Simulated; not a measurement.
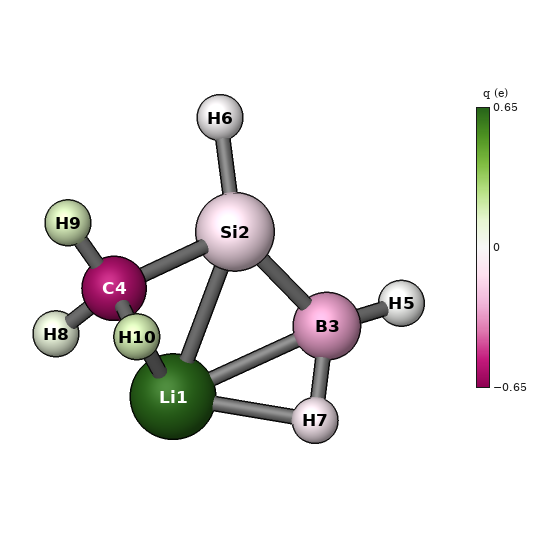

Atoms are coloured by their Mulliken charges. The geometry was computed by an optimisation with PBE0-D4/def2-TZVP. No frequency run is at hand to confirm it as a minimum. Properties computed with RKS PBE0-D4/def2-TZVP.

Q: Which atom carries the highest charge (most positive or least negative)?

A: Li1 (0.64 e).

Q: And the lowest?

A: C4 (−0.57 e).

List the Mulliken charges.

| atom | value (e) |
| --- | --- |
| Li1 | 0.64 |
| Si2 | −0.12 |
| B3 | −0.30 |
| C4 | −0.57 |
| H5 | 0.01 |
| H6 | −0.01 |
| H7 | −0.07 |
| H8 | 0.09 |
| H9 | 0.17 |
| H10 | 0.18 |

Mulliken values depend strongly on the basis set and can even reverse the polarity of a bond.

Timing: the PBE0-D4/def2-TZVP run behind this (10 atoms in its input) took 25 s (wall time) on 2 threads of Arm Neoverse V2. The host was shared, so the time is rough. The program was a development build.
